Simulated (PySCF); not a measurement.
**Run report: AlHBrF, energy and gradient calculation**

System: AlHBrF, SMILES [F][AlH][Br].
Method: HF/6-311G**, RHF (PySCF 2.14.0).

The geometry comes from this level: PBE0-D4/def2-TZVP. Figures and captions count atoms from 1; the log counts them from 0 in places.

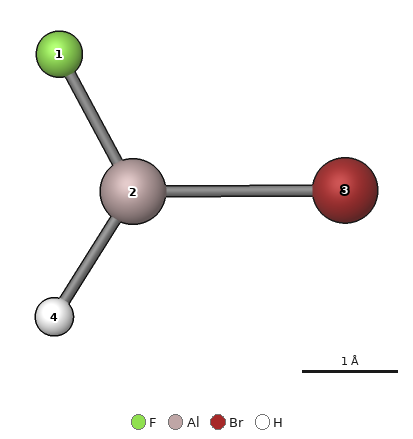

**Figure 1.** The input geometry (ball-and-stick view, seen on its broad side; atoms are numbered from 1 in the order of the input). Sticks mark near contacts.

**Input (run.py)**
```python
# [F][AlH][Br]
from pyscf import gto, scf

mol = gto.Mole()
mol.atom = 'input.xyz'
mol.verbose = 4
mol.basis = '6-311g**'
mol.max_memory = 1860
mol.build()

mf = scf.RHF(mol)
mf.conv_tol = 1e-10
mf.kernel()
if not mf.converged:
    mf = mf.newton().run(mf.mo_coeff, mf.mo_occ)

e_final = mf.e_tot
print(f'total energy: {e_final:.8f} hartree')
grad = mf.nuc_grad_method().kernel()
mf.analyze()
```

**File input.xyz**
```
4

F      0.779100    -0.805100     1.280100
Al     0.132300     0.076200     0.056400
Br    -1.566600    -0.822700    -1.088000
H      0.710500     1.491300    -0.268800
```

Launch command:
```bash
OMP_NUM_THREADS=1 python run.py
```

**Log**
```
PySCF version 2.14.0

[INPUT] num. atoms = 4
[INPUT] num. electrons = 58
[INPUT] charge = 0
[INPUT] spin (= nelec alpha-beta = 2S) = 0
[INPUT] symmetry False subgroup None
[INPUT] Mole.unit = angstrom
[INPUT] Symbol           X                Y                Z      unit          X                Y                Z       unit  Magmom
[INPUT]  1 F      0.779100000000  -0.805100000000   1.280100000000 AA    1.472285623649  -1.521418502887   2.419038412056 Bohr   0.0
[INPUT]  2 Al     0.132300000000   0.076200000000   0.056400000000 AA    0.250010766280   0.143997130692   0.106580553425 Bohr   0.0
[INPUT]  3 Br    -1.566600000000  -0.822700000000  -1.088000000000 AA   -2.960444946744  -1.554677682680  -2.056022023527 Bohr   0.0
[INPUT]  4 H      0.710500000000   1.491300000000  -0.268800000000 AA    1.342650411503   2.818148569564  -0.507958382283 Bohr   0.0

nuclear repulsion = 207.028600942315
number of shells = 42
number of NR pGTOs = 168
number of NR cGTOs = 94
basis = 6-311g**
ecp = {}

******** <class 'pyscf.scf.hf.RHF'> ********
method = RHF
initial guess = minao
damping factor = 0
level_shift factor = 0
DIIS = <class 'pyscf.scf.diis.CDIIS'>
diis_start_cycle = 1
diis_space = 8
diis_damp = 0
SCF conv_tol = 1e-10
SCF conv_tol_grad = None
SCF max_cycles = 50
direct_scf = True
direct_scf_tol = 1e-13
Set gradient conv threshold to 1e-05
Initial guess from minao.
init E= -2910.77676151744
  HOMO = -0.383224785316479  LUMO = 0.014357237221406  gap/eV = 10.81876
cycle= 1 E= -2914.40673291802  delta_E= -3.63  |g|= 1.17  |ddm|= 1.65
  HOMO = -0.435732838783558  LUMO = 0.0266062822239486  gap/eV = 12.58089
cycle= 2 E= -2914.46159871506  delta_E= -0.0549  |g|= 0.442  |ddm|= 0.569
  HOMO = -0.431358881222745  LUMO = 0.0420231782168896  gap/eV = 12.88138
cycle= 3 E= -2914.48096292846  delta_E= -0.0194  |g|= 0.115  |ddm|= 0.232
  HOMO = -0.435224650644883  LUMO = 0.0441155536182962  gap/eV = 13.04351
cycle= 4 E= -2914.48267718235  delta_E= -0.00171  |g|= 0.0121  |ddm|= 0.055
  HOMO = -0.434294786202453  LUMO = 0.0436952418410896  gap/eV = 13.00677
cycle= 5 E= -2914.48273880134  delta_E= -6.16e-05  |g|= 0.00387  |ddm|= 0.0178
  HOMO = -0.434252116399805  LUMO = 0.0438799066623312  gap/eV = 13.01064
cycle= 6 E= -2914.48274527385  delta_E= -6.47e-06  |g|= 0.000823  |ddm|= 0.00701
  HOMO = -0.43438004301388  LUMO = 0.0438857847491487  gap/eV = 13.01428
cycle= 7 E= -2914.48274543827  delta_E= -1.64e-07  |g|= 0.000269  |ddm|= 0.000893
  HOMO = -0.434370242571285  LUMO = 0.0438642782571463  gap/eV = 13.01342
cycle= 8 E= -2914.48274546705  delta_E= -2.88e-08  |g|= 6.01e-05  |ddm|= 0.000425
  HOMO = -0.434369152559132  LUMO = 0.0438687757635934  gap/eV = 13.01352
cycle= 9 E= -2914.48274546969  delta_E= -2.64e-09  |g|= 1.25e-05  |ddm|= 0.000145
  HOMO = -0.434371738275986  LUMO = 0.0438693285243574  gap/eV = 13.01360
cycle= 10 E= -2914.48274546981  delta_E= -1.12e-10  |g|= 2.39e-06  |ddm|= 2.83e-05
  HOMO = -0.434371173877081  LUMO = 0.0438693002486641  gap/eV = 13.01359
cycle= 11 E= -2914.4827454698  delta_E= 6.37e-12  |g|= 4.89e-07  |ddm|= 4.2e-06
  HOMO = -0.434371234371613  LUMO = 0.0438692798956033  gap/eV = 13.01359
```

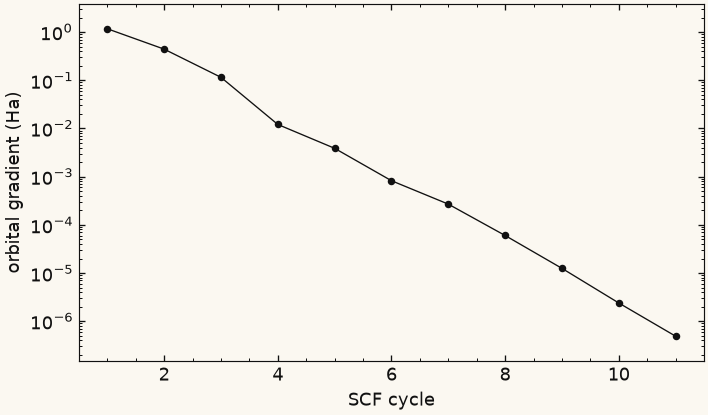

**Figure 2.** Convergence of the self-consistent field: orbital gradient against the SCF cycle. The residual falls at every step.

```
Extra cycle  E= -2914.48274546981  delta_E= -1.5e-11  |g|= 2.19e-07  |ddm|= 8.16e-07
converged SCF energy = -2914.48274546981
total energy: -2914.48274547 hartree

******** <class 'pyscf.grad.rhf.Gradients'> for <class 'pyscf.scf.hf.RHF'> ********
unit = Eh/Bohr
--------------- RHF gradients ---------------
         x                y                z
0 F    -0.0006884295     0.0018305471    -0.0018814231
1 Al    -0.0018652937    -0.0057603211     0.0018302761
2 Br     0.0012249876     0.0009091959     0.0006539367
3 H     0.0013287356     0.0030205781    -0.0006027897
----------------------------------------------
**** SCF Summaries ****
Total Energy =                       -2914.482745469814745
Nuclear Repulsion Energy =             207.028600942314995
One-electron Energy =                -4473.291821147603514
Two-electron Energy =                 1351.780474735473945
Two-electron Coulomb Energy =         1470.174604310526320
DFT Exchange-Correlation Energy =     -118.394129575052375
HOMO-LUMO gap [eV] =                    13.013587244128535
**** MO energy ****
MO #1   energy= -490.02421845798   occ= 2
MO #2   energy= -65.1592268507393  occ= 2
MO #3   energy= -58.5461637971593  occ= 2
MO #4   energy= -58.5185694798686  occ= 2
MO #5   energy= -58.5180520878448  occ= 2
MO #6   energy= -58.5179175426385  occ= 2
MO #7   energy= -26.2622394762179  occ= 2
MO #8   energy= -9.84003443962206  occ= 2
MO #9   energy= -7.45131328472478  occ= 2
MO #10  energy= -7.44743139387807  occ= 2
MO #11  energy= -7.44677708034754  occ= 2
MO #12  energy= -4.95492503109131  occ= 2
MO #13  energy= -3.27129352683767  occ= 2
MO #14  energy= -3.27093368027631  occ= 2
MO #15  energy= -3.2688871653312   occ= 2
MO #16  energy= -3.18946462313216  occ= 2
MO #17  energy= -3.1880291419163   occ= 2
MO #18  energy= -3.18724143021032  occ= 2
MO #19  energy= -3.18332540014211  occ= 2
MO #20  energy= -3.18329373385688  occ= 2
MO #21  energy= -1.55364351123082  occ= 2
MO #22  energy= -1.0154390689526   occ= 2
MO #23  energy= -0.691361716111446 occ= 2
MO #24  energy= -0.639917911796507 occ= 2
MO #25  energy= -0.636457009775484 occ= 2
MO #26  energy= -0.547614786509469 occ= 2
MO #27  energy= -0.475785304478118 occ= 2
MO #28  energy= -0.441508656828653 occ= 2
MO #29  energy= -0.434371234371613 occ= 2
MO #30  energy= 0.0438692798956033 occ= 0
MO #31  energy= 0.0882814958972986 occ= 0
MO #32  energy= 0.103823158692198  occ= 0
MO #33  energy= 0.129810481133123  occ= 0
MO #34  energy= 0.169407769281642  occ= 0
MO #35  energy= 0.232152832846546  occ= 0
MO #36  energy= 0.269311772450225  occ= 0
MO #37  energy= 0.289832731599949  occ= 0
MO #38  energy= 0.39827604537737   occ= 0
MO #39  energy= 0.449720761634727  occ= 0
MO #40  energy= 0.453443695237051  occ= 0
MO #41  energy= 0.504498705819384  occ= 0
MO #42  energy= 0.555982713845387  occ= 0
MO #43  energy= 0.650480597719703  occ= 0
MO #44  energy= 0.677961971646291  occ= 0
MO #45  energy= 0.711017736271544  occ= 0
MO #46  energy= 0.788779428199172  occ= 0
MO #47  energy= 0.796547160409588  occ= 0
MO #48  energy= 0.805340985241966  occ= 0
MO #49  energy= 0.844461335587866  occ= 0
MO #50  energy= 0.849345452035861  occ= 0
MO #51  energy= 0.880243725304986  occ= 0
MO #52  energy= 0.929043478561176  occ= 0
MO #53  energy= 0.987182261687796  occ= 0
MO #54  energy= 1.08664474846086   occ= 0
MO #55  energy= 1.31662533957169   occ= 0
MO #56  energy= 1.32806894694179   occ= 0
MO #57  energy= 1.35777539728379   occ= 0
MO #58  energy= 1.39939722600919   occ= 0
MO #59  energy= 1.68904959751138   occ= 0
MO #60  energy= 1.74961812296605   occ= 0
MO #61  energy= 2.01152943644755   occ= 0
MO #62  energy= 2.17893459477815   occ= 0
MO #63  energy= 2.20088283607036   occ= 0
MO #64  energy= 2.25332483061578   occ= 0
MO #65  energy= 2.33369880818191   occ= 0
MO #66  energy= 2.86610435787994   occ= 0
MO #67  energy= 4.23955517934505   occ= 0
MO #68  energy= 4.24230171820327   occ= 0
MO #69  energy= 4.28694785412781   occ= 0
MO #70  energy= 4.30598633252888   occ= 0
MO #71  energy= 4.45222185238197   occ= 0
MO #72  energy= 4.65962728269121   occ= 0
MO #73  energy= 4.67729097474975   occ= 0
MO #74  energy= 4.70428311737504   occ= 0
MO #75  energy= 4.72130449961721   occ= 0
MO #76  energy= 4.75075130723696   occ= 0
MO #77  energy= 4.99216897171483   occ= 0
MO #78  energy= 6.72272438604347   occ= 0
MO #79  energy= 6.76973382221024   occ= 0
MO #80  energy= 6.79958370974807   occ= 0
MO #81  energy= 7.07398638323138   occ= 0
MO #82  energy= 8.12545572033052   occ= 0
MO #83  energy= 8.14173705888      occ= 0
MO #84  energy= 8.19697650536212   occ= 0
MO #85  energy= 8.58889507924165   occ= 0
MO #86  energy= 8.85114877356068   occ= 0
MO #87  energy= 8.94558792807713   occ= 0
MO #88  energy= 49.3708549071691   occ= 0
MO #89  energy= 68.7187002459808   occ= 0
MO #90  energy= 122.750148509931   occ= 0
MO #91  energy= 293.817748951768   occ= 0
MO #92  energy= 293.83039681891    occ= 0
MO #93  energy= 293.918742950506   occ= 0
MO #94  energy= 1028.28501106705   occ= 0
 ** Mulliken pop on meta-lowdin orthogonal AOs  **
 ** Mulliken pop  **
pop of  0 F 1s            1.99999
pop of  0 F 2s            1.83546
pop of  0 F 3s            0.00176
pop of  0 F 4s            0.00002
pop of  0 F 2px           1.91710
pop of  0 F 2py           1.91772
pop of  0 F 2pz           1.89334
pop of  0 F 3px           0.00142
pop of  0 F 3py           0.00166
pop of  0 F 3pz           0.00128
pop of  0 F 4px           0.00086
pop of  0 F 4py           0.00092
pop of  0 F 4pz           0.00103
pop of  0 F 3dxy          0.00035
pop of  0 F 3dyz          0.00079
pop of  0 F 3dz^2         0.00056
pop of  0 F 3dxz          0.00055
pop of  0 F 3dx2-y2       0.00024
pop of  1 Al 1s           1.99996
pop of  1 Al 2s           1.99941
pop of  1 Al 3s           0.73391
pop of  1 Al 4s           0.01072
pop of  1 Al 5s           0.00021
pop of  1 Al 6s           0.00008
pop of  1 Al 2px          1.99999
pop of  1 Al 2py          1.99999
pop of  1 Al 2pz          1.99998
pop of  1 Al 3px          0.32764
pop of  1 Al 3py          0.52030
pop of  1 Al 3pz          0.26646
pop of  1 Al 4px          0.01036
pop of  1 Al 4py          0.01330
pop of  1 Al 4pz          0.00890
pop of  1 Al 5px          0.00132
pop of  1 Al 5py          0.00185
pop of  1 Al 5pz          0.00099
pop of  1 Al 6px          0.00039
pop of  1 Al 6py          0.00028
pop of  1 Al 6pz          0.00042
pop of  1 Al 3dxy         0.00775
pop of  1 Al 3dyz         0.00650
pop of  1 Al 3dz^2        0.00948
pop of  1 Al 3dxz         0.00787
pop of  1 Al 3dx2-y2      0.00890
pop of  2 Br 1s           1.99854
pop of  2 Br 2s           1.99788
pop of  2 Br 3s           1.99873
pop of  2 Br 4s           1.86575
pop of  2 Br 5s           0.00181
pop of  2 Br 6s           0.00145
pop of  2 Br 7s           0.00104
pop of  2 Br 8s           0.00298
pop of  2 Br 2px          1.99974
pop of  2 Br 2py          1.99974
pop of  2 Br 2pz          1.99974
pop of  2 Br 3px          1.99971
pop of  2 Br 3py          1.99973
pop of  2 Br 3pz          1.99973
pop of  2 Br 4px          1.73143
pop of  2 Br 4py          1.87237
pop of  2 Br 4pz          1.82739
pop of  2 Br 5px          0.00129
pop of  2 Br 5py          0.00141
pop of  2 Br 5pz          0.00102
pop of  2 Br 6px          0.00075
pop of  2 Br 6py          0.00053
pop of  2 Br 6pz          0.00060
pop of  2 Br 7px          0.00038
pop of  2 Br 7py          0.00019
pop of  2 Br 7pz          0.00024
pop of  2 Br 8px          0.00039
pop of  2 Br 8py          0.00032
pop of  2 Br 8pz          0.00034
pop of  2 Br 3dxy         1.99999
pop of  2 Br 3dyz         1.99999
pop of  2 Br 3dz^2        1.99999
pop of  2 Br 3dxz         1.99999
pop of  2 Br 3dx2-y2      1.99999
pop of  2 Br 4dxy         0.00355
pop of  2 Br 4dyz         0.00215
pop of  2 Br 4dz^2        0.00147
pop of  2 Br 4dxz         0.00490
pop of  2 Br 4dx2-y2      0.00289
pop of  2 Br 5dxy         0.00008
pop of  2 Br 5dyz         0.00005
pop of  2 Br 5dz^2        0.00004
pop of  2 Br 5dxz         0.00011
pop of  2 Br 5dx2-y2      0.00007
pop of  3 H 1s            1.15871
pop of  3 H 2s            0.00214
pop of  3 H 3s            0.00179
pop of  3 H 2px           0.00072
pop of  3 H 2py           0.00385
pop of  3 H 2pz           0.00023
 ** Mulliken atomic charges  **
charge of    0F =     -0.57506
charge of    1Al =      1.06302
charge of    2Br =     -0.32051
charge of    3H =     -0.16744
Dipole moment(X, Y, Z, Debye):  0.42862,  1.39109, -0.46055
```

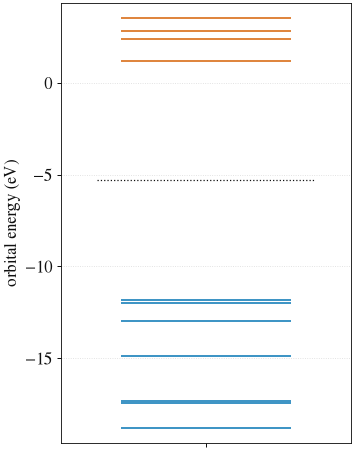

**Figure 3.** Orbital energies near the frontier; the dotted line parts filled from empty levels, and levels within 0.02 eV of each other stand side by side. Highest filled −11.82 eV, lowest empty 1.19 eV, 13.01 eV apart.

**Results in brief**

- outcome: converged
- total energy: −2914.482745 hartree
- basis functions: 94
- largest force: 0.325 eV/Å
- HOMO: −11.82 eV
- LUMO: 1.19 eV
- dipole moment: 1.53 D
- hardware: 1 thread of Intel Xeon @ 2.50GHz (Skylake/Cascade Lake), 189 GiB of memory available, shared host
- wall time: 14 s
- peak memory: 0.19 GiB
